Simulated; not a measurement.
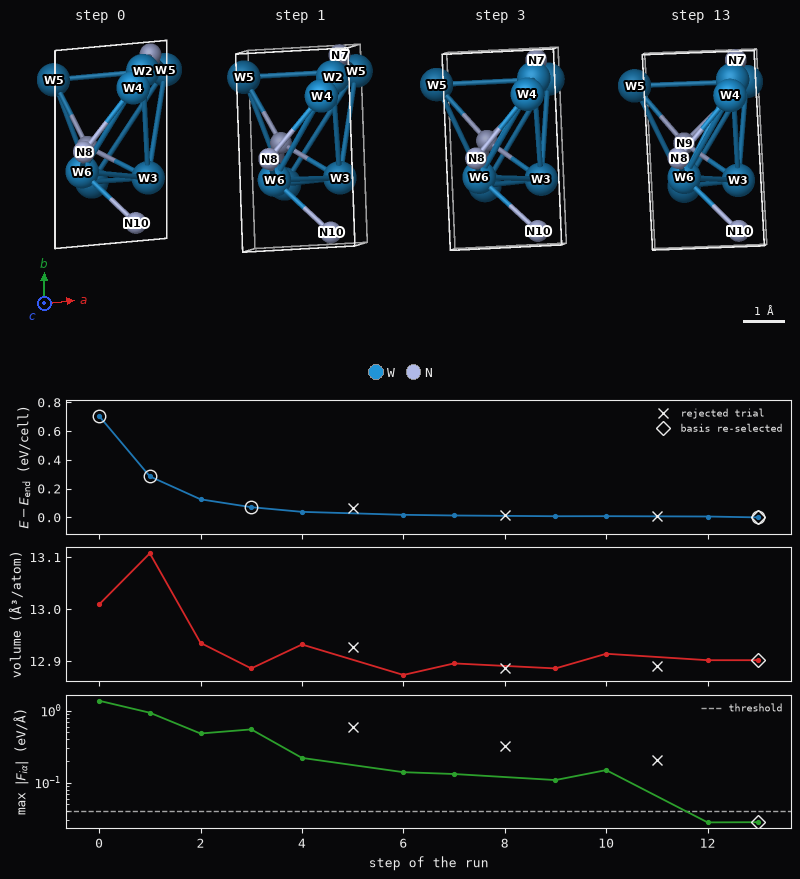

Frames of a relaxation of solid W₃N₂ (a generated structure, set up in P1) (coarse preliminary run), marked on the history of the run. Style: ball-and-stick. Shown: the cell of the calculation, along the c axis.

These are results of an electronic-structure code, DFT PBE, scalar-relativistic, plane waves, PAW, not measurements. Settings: plane-wave cutoff 420 eV; k-point mesh 6 × 4 × 2; occupations gaussian; smearing width 0.1 eV; no spin polarisation; cell and atoms relaxed; force threshold 0.04 eV/Å; at most 70 steps.

**Describe the path.**

The energy falls by 0.706 eV per cell of the calculation in 9 accepted moves (13 points after the start). The largest force component goes from 1.4 to 0.028 eV/Å. The pressure goes from 1.92 to −0.05 GPa. The line search rejected the trial steps at points 5, 8, 11 of the run, counted from 0. At 1 point the geometry stayed and the basis and grid were re-selected for the new cell (energy shift of 6.3 meV per cell of the calculation at most each time). The largest move relative to the cell is that of a W atom, 0.27 Å in a general direction near [−3 −1 0]. Largest moves by element: W 0.27 Å, N 0.19 Å. The volume changes by −0.8 %, with a 2.816 → 2.803 Å (−0.5 %), b 4.950 → 4.891 Å (−1.2 %), c 9.402 → 9.433 Å (+0.3 %), α 88.5° → 89.0°, β 85.7° → 86.4°, γ 84.7° → 90.7°. Near-neighbour distances that change, for instance: N–W 2.816 → 2.285 Å, W–W 3.097 → 3.471 Å, W–W 3.524 → 3.227 Å, W–W 3.821 → 3.535 Å. New near contacts form, among them: N–W (2.82 → 2.29 Å). Bond angles that change, for instance: W–N–W 113.6° → 98.8°, W–N–W 146.0° → 160.4°, W–N–W 109.7° → 101.7°. The space group stays P1 (No. 1). The run took 8.4 min on 1 thread of Intel(R) Xeon(R) Processor @ 2.50GHz (Skylake/Cascade Lake), on a shared host, peak memory 0.48 GiB. Energy changes below include the shifts from bases selected anew. From step 0 to 1: a W atom moves most (0.16 Å), volume +0.8 %, energy −0.420 eV per cell of the calculation. From step 1 to 3: a W atom moves most (0.23 Å), volume −1.7 %, energy −0.214 eV per cell of the calculation. From step 3 to 13: a W atom moves most (0.11 Å), volume +0.1 %, energy −71.1 meV per cell of the calculation.

Limits of the set-up: the k-point mesh may be coarse for a cell with partly filled bands.
